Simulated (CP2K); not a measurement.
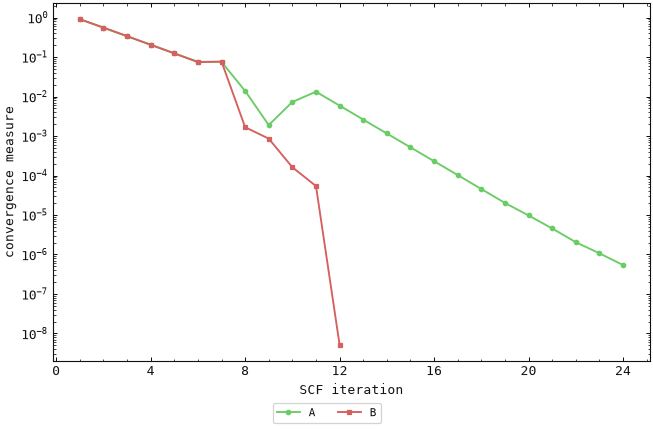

Two SCF runs that differ in one setting.
System: H2S.
Method: RHF PM3 (CP2K 2026.2).

A: level_shift set to 0.5
B: usual settings

> Which runs converged, and in how many iterations?

Run B converged in 12 iterations. Run A converged in 24 iterations. A level shift pushes the empty orbitals up, which shortens each step: safer, but slower. Both end at the same energy within 1 meV.

Cost: two timed runs behind this (inputs of 3 atoms) needed 0.26 s of wall time each, on one thread of Arm Neoverse V1. The hosts were shared with other jobs.
